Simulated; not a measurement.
# BClF2: molecular dynamics, part 2 of 2

Purpose: to follow the molecule's vibrations and see whether its bonds hold. The start is relaxed first. Runs: 150 steps of 2 fs under a Nosé-Hoover thermostat at 1500 K; 40 steps of 8 fs at constant energy, with velocities drawn for 200 K. SMILES of the start: FB(F)Cl.

RKS revPBE-D4/def2-SVP. The steps go on from the part before.

## Step 6: Positions and forces

Extended XYZ, with forces in eV/Å:

```xyz
4
time_fs=38.0 T=752 dE=0.2168
B    -0.016   -0.050    0.043    2.797    0.486   -2.825
F     0.011    0.010    1.306   -0.180   -0.116    2.970
Cl    1.540    0.005   -0.907   -0.485   -0.212    0.586
F    -1.077    0.009   -0.677   -2.132   -0.159   -0.731
4
time_fs=76.0 T=268 dE=0.3968
B     0.064    0.070   -0.093   -3.317   -1.132    2.713
F     0.031   -0.014    1.327    0.196    0.459   -2.845
Cl    1.587   -0.005   -0.886    0.166    0.212   -0.515
F    -1.230   -0.017   -0.660    2.956    0.461    0.647
4
time_fs=112.0 T=1664 dE=0.1317
B    -0.005   -0.032    0.051    1.135    0.415   -1.816
F     0.046    0.006    1.363   -0.552   -0.134    0.164
Cl    1.522    0.002   -0.910   -0.247   -0.130    0.595
F    -1.084    0.008   -0.733   -0.335   -0.151    1.058
4
time_fs=150.0 T=1818 dE=0.2692
B     0.019   -0.123   -0.012    1.693    1.360   -0.921
F    -0.032    0.021    1.270    0.748   -0.437    2.236
Cl    1.580    0.016   -0.919   -0.858   -0.487    0.462
F    -1.128    0.020   -0.586   -1.583   -0.436   -1.776
4
time_fs=188.0 T=713 dE=0.7744
B     0.079    0.191   -0.077   -5.048   -2.692    3.150
F     0.126   -0.050    1.292   -0.715    1.175   -1.399
Cl    1.482    0.000   -0.844    4.198    0.294   -2.767
F    -1.138   -0.059   -0.712    1.564    1.222    1.017
4
time_fs=224.0 T=2769 dE=0.3531
B     0.007   -0.034    0.053    2.248    0.396    0.102
F    -0.112   -0.001    1.390    0.999   -0.142   -0.658
Cl    1.612    0.015   -0.995   -1.928   -0.145    1.754
F    -1.102   -0.008   -0.602   -1.319   -0.109   -1.198
4
time_fs=262.0 T=1795 dE=0.6358
B    -0.042   -0.220   -0.033    1.090    3.093    0.780
F     0.168    0.033    1.309   -1.774   -1.203   -1.214
Cl    1.504    0.028   -0.845    0.372   -0.798   -0.817
F    -1.152    0.041   -0.753    0.311   -1.091    1.251
4
time_fs=300.0 T=1475 dE=0.6911
B     0.088    0.235   -0.035   -2.166   -3.503    1.033
F    -0.078   -0.061    1.280    1.613    1.342    0.109
Cl    1.583   -0.004   -0.926   -0.138    0.811    0.186
F    -1.127   -0.065   -0.570    0.691    1.350   -1.329
```

Reading of run 1. Against a set 1500 K the second half averages 1918 K with a spread of 876 K. The conserved energy strays from its start by at most 7.44 meV/atom, 8.1 % of the mean kinetic energy, which is poor: the step of 2 fs is too long for the fastest motion. The bonds all hold.

## Step 7: Run 2

40 steps of 8 fs at constant energy, with velocities drawn for 200 K, from the relaxed start.

File input.yaml:

```yaml
crystal:
  periodic: [false, false, false]
  atoms:
    - { symbol: B, position_ang: [0.027134, 0.0, -0.015659] }
    - { symbol: F, position_ang: [0.017582, 0.0, 1.312231] }
    - { symbol: Cl, position_ang: [1.550607, 0.0, -0.89523] }
    - { symbol: F, position_ang: [-1.127623, 0.0, -0.671342] }
basis:
  gaussian: { orbitals: def2-SVP }
hamiltonian:
  xc: revpbe
  dispersion: d4
md:
  timestep: 8.0
  n_steps: 40
  ensemble: nve
  temperature: 200.0
  initial_velocities: maxwell_boltzmann
  seed: 487881
```

Command:

```bash
dft run input.yaml --threads 1 --pin off --max-ram 2048MiB --backend cpu --events-out ev --progress --plain --runs-dir out
```

Output (excerpt; [...] marks lines left out):

```text
Warning: RAYON_NUM_THREADS=1 ignored (pool sized by the plan → 1); use --threads N
[...]
Functional definition: revPBE
[...]
645 factors; their error is unknown
[...]
mean field -18623.97189565 eV, -684.4183433835 hartree, gradient 1.7e-5 eV, S^2 0.000000; 0 other end points of the search recorded, 0 dependent functions left out
[...]
reference -18623.97192477 eV, -684.4183444536 hartree; 20, 20 occupied and 40, 40 virtual orbitals, 645 factors
md step     0: t =     0.00 fs  T =   200.0 K  F+E_penalty+E_count = -18624.18884416 eV  E_kin = 0.051704 eV  conserved = -18624.13714016 eV  (24 SCF iters)
[...]
md step     5: t =    40.00 fs  T =  2643.5 K  F+E_penalty+E_count = -18623.49139581 eV  E_kin = 0.683405 eV  conserved = -18622.80799079 eV  (29 SCF iters, 5 dispersion substeps)
[...]
md step    10: t =    80.00 fs  T = 222919.7 K  F+E_penalty+E_count = -18607.96301456 eV  E_kin = 57.629203 eV  conserved = -18550.33381126 eV  (336 SCF iters, 27 dispersion substeps)
[...]
WARN: mean field -18604.45627340 eV, -683.7011574942 hartree, gradient 6.6e-6 eV, S^2 0.000000; 0 other end points of the search recorded, 0 dependent functions left out; starts or descents were cut at the limit of passes or no minimum was shown, so a lower state may exist
[...]
md step    15: t =   120.00 fs  T = 255591.5 K  F+E_penalty+E_count = -18604.43046086 eV  E_kin = 66.075515 eV  conserved = -18538.35494603 eV  (1882 SCF iters, 27 dispersion substeps)
WARN: mean field -18604.42297925 eV, -683.6999339566 hartree, gradient 4.1e-6 eV, S^2 0.000000; 0 other end points of the search recorded, 0 dependent functions left out; starts or descents were cut at the limit of passes or no minimum was shown, so a lower state may exist
[...]
WARN: mean field -18604.41813334 eV, -683.6997558727 hartree, gradient 2.4e-6 eV, S^2 0.000000; 0 other end points of the search recorded, 0 dependent functions left out; starts or descents were cut at the limit of passes or no minimum was shown, so a lower state may exist
[...]
WARN: mean field -18604.41419309 eV, -683.6996110712 hartree, gradient 8.6e-6 eV, S^2 0.000000; 0 other end points of the search recorded, 0 dependent functions left out; starts or descents were cut at the limit of passes or no minimum was shown, so a lower state may exist
[...]
WARN: mean field -18604.41089446 eV, -683.6994898486 hartree, gradient 9.4e-6 eV, S^2 0.000000; 0 other end points of the search recorded, 0 dependent functions left out; starts or descents were cut at the limit of passes or no minimum was shown, so a lower state may exist
md step    19: t =   152.00 fs  T = 255513.5 K  F+E_penalty+E_count = -18604.41092086 eV  E_kin = 66.055339 eV  conserved = -18538.35558232 eV  (529 SCF iters, 27 dispersion substeps)
WARN: mean field -18604.40807884 eV, -683.6993863766 hartree, gradient 1.0e-9 eV, S^2 0.000000; 0 other end points of the search recorded, 0 dependent functions left out; starts or descents were cut at the limit of passes or no minimum was shown, so a lower state may exist
md step    20: t =   160.00 fs  T = 255502.5 K  F+E_penalty+E_count = -18604.40809303 eV  E_kin = 66.052504 eV  conserved = -18538.35558925 eV  (1099 SCF iters, 27 dispersion substeps)
```

## Step 8: More of the same log: dynamics from the start

Output, continued (excerpt; [...] marks lines left out):

```text
WARN: mean field -18604.40564099 eV, -683.6992967873 hartree, gradient 2.2e-6 eV, S^2 0.000000; 0 other end points of the search recorded, 0 dependent functions left out; starts or descents were cut at the limit of passes or no minimum was shown, so a lower state may exist
md step    21: t =   168.00 fs  T = 255493.0 K  F+E_penalty+E_count = -18604.40564910 eV  E_kin = 66.050054 eV  conserved = -18538.35559561 eV  (539 SCF iters, 27 dispersion substeps)
WARN: mean field -18604.40350654 eV, -683.6992183478 hartree, gradient 8.5e-6 eV, S^2 0.000000; 0 other end points of the search recorded, 0 dependent functions left out; starts or descents were cut at the limit of passes or no minimum was shown, so a lower state may exist
[...]
WARN: mean field -18604.40162059 eV, -683.6991490405 hartree, gradient 4.4e-10 eV, S^2 0.000000; 0 other end points of the search recorded, 0 dependent functions left out; starts or descents were cut at the limit of passes or no minimum was shown, so a lower state may exist
[...]
WARN: mean field -18604.39994132 eV, -683.6990873282 hartree, gradient 5.5e-6 eV, S^2 0.000000; 0 other end points of the search recorded, 0 dependent functions left out; starts or descents were cut at the limit of passes or no minimum was shown, so a lower state may exist
[...]
WARN: mean field -18604.39843607 eV, -683.6990320114 hartree, gradient 8.3e-6 eV, S^2 0.000000; 0 other end points of the search recorded, 0 dependent functions left out; starts or descents were cut at the limit of passes or no minimum was shown, so a lower state may exist
[...]
WARN: mean field -18604.39707890 eV, -683.6989821364 hartree, gradient 1.9e-6 eV, S^2 0.000000; 0 other end points of the search recorded, 0 dependent functions left out; starts or descents were cut at the limit of passes or no minimum was shown, so a lower state may exist
md step    26: t =   208.00 fs  T = 255459.8 K  F+E_penalty+E_count = -18604.39707981 eV  E_kin = 66.041470 eV  conserved = -18538.35561037 eV  (361 SCF iters, 27 dispersion substeps)
WARN: mean field -18604.39584886 eV, -683.6989369331 hartree, gradient 8.2e-10 eV, S^2 0.000000; 0 other end points of the search recorded, 0 dependent functions left out; starts or descents were cut at the limit of passes or no minimum was shown, so a lower state may exist
[...]
WARN: mean field -18604.39472881 eV, -683.6988957722 hartree, gradient 5.4e-6 eV, S^2 0.000000; 0 other end points of the search recorded, 0 dependent functions left out; starts or descents were cut at the limit of passes or no minimum was shown, so a lower state may exist
[...]
WARN: mean field -18604.39370461 eV, -683.6988581334 hartree, gradient 3.9e-6 eV, S^2 0.000000; 0 other end points of the search recorded, 0 dependent functions left out; starts or descents were cut at the limit of passes or no minimum was shown, so a lower state may exist
[...]
md step    31: t =   248.00 fs  T = 255439.7 K  F+E_penalty+E_count = -18604.39189854 eV  E_kin = 66.036283 eV  conserved = -18538.35561547 eV  (976 SCF iters, 27 dispersion substeps)
[...]
md step    36: t =   288.00 fs  T = 255426.3 K  F+E_penalty+E_count = -18604.38842338 eV  E_kin = 66.032806 eV  conserved = -18538.35561775 eV  (571 SCF iters)
[...]
md step    39: t =   312.00 fs  T = 255420.2 K  F+E_penalty+E_count = -18604.38683824 eV  E_kin = 66.031220 eV  conserved = -18538.35561853 eV  (694 SCF iters)
[...]
md step    40: t =   320.00 fs  T = 255418.4 K  F+E_penalty+E_count = -18604.38637138 eV  E_kin = 66.030753 eV  conserved = -18538.35561874 eV  (11041 SCF iters)
Total energy: -18604.38642245 eV, -683.6985905192 hartree
Atom 0 at   -11.582529     0.105154   -63.532516 Å, force     0.000007     0.000001     0.000458 eV/Å
Atom 1 at     4.236841    -0.248615    43.471463 Å, force     0.000033    -0.000002     0.000120 eV/Å
Atom 2 at    12.274032    -0.107754    -1.333675 Å, force     0.000143    -0.000002    -0.000134 eV/Å
Atom 3 at   -18.750375     0.389846    -5.871672 Å, force    -0.000183     0.000003    -0.000444 eV/Å
Dipole moment:    -3.013871     0.025032   -31.999940 e Å
```

It took 14 min on 1 thread of Arm Neoverse V1, shared host; peak memory 0.11 GiB.

## Step 9: What the atoms did

The trajectory, every 3 steps (energies from step 0):

```
time (fs)   T (K)  potential energy change (meV/atom)  total energy change (meV/atom)
      0.0     200                                 0.0                            0.00
     24.0     386                               154.5                          166.53
     48.0   56598                              1449.2                         5094.18
     72.0  219888                              4306.8                        18505.27
     96.0  263287                              4524.8                        21528.07
    120.0  255592                              4939.6                        21445.55
    144.0  255526                              4943.6                        21445.39
    168.0  255493                              4945.8                        21445.39
    192.0  255471                              4947.2                        21445.38
    216.0  255455                              4948.2                        21445.38
    240.0  255443                              4949.0                        21445.38
    264.0  255434                              4949.6                        21445.38
    288.0  255426                              4950.1                        21445.38
    312.0  255420                              4950.5                        21445.38
    320.0  255418                              4950.6                        21445.38
```

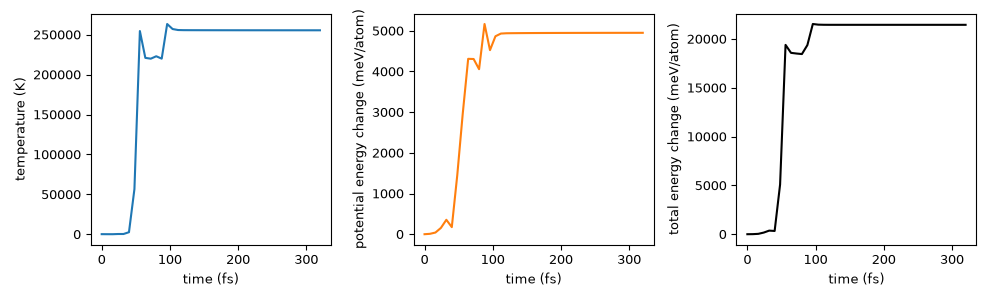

Traces against time; each panel has its own scale.

Bonds that form or break, judged by distance (formed within 1.15 times the sum of covalent radii and held on average over 24 fs, broken when stretched by half; pairs already stretched at the start don't count as bonds):

```
time (fs)    bond   event
     56.0   B1–F2  breaks
     64.0  B1–Cl3  breaks
     64.0   B1–F4  breaks
```

On run 2: The temperature runs away to 263287 K: the integration has become unstable, and nothing after that is physical.

## Step 10: Summary of results

What follows sums up all 2 parts.

```
                                     quantity                                      value
                      relaxation of the start                    4 moves, 0.099 eV lower
                                run 1: length                          150 steps of 2 fs
      run 1: temperature, first and last step                            1500 and 1475 K
              run 1: temperature, second half            mean 1918 K, from 188 to 3566 K
         run 1: potential energy, second half   +130 meV/atom from this run's first step
run 1: largest change of the conserved energy                              7.44 meV/atom
                run 1: bonds formed or broken                                          0
                                run 2: length                           40 steps of 8 fs
      run 2: temperature, first and last step                           200 and 255418 K
              run 2: temperature, second half     mean 255449 K, from 255418 to 255502 K
         run 2: potential energy, second half  +4949 meV/atom from this run's first step
    run 2: largest change of the total energy                          21528.07 meV/atom
                run 2: bonds formed or broken                                          3
```

**Reading.** Mean temperatures of the second halves: 1918 K, none that means anything (unstable run). Bonds changed in run 2 (an artefact of the unstable or too long step). Averages from a run of 320 fs with 4 atoms are rough.
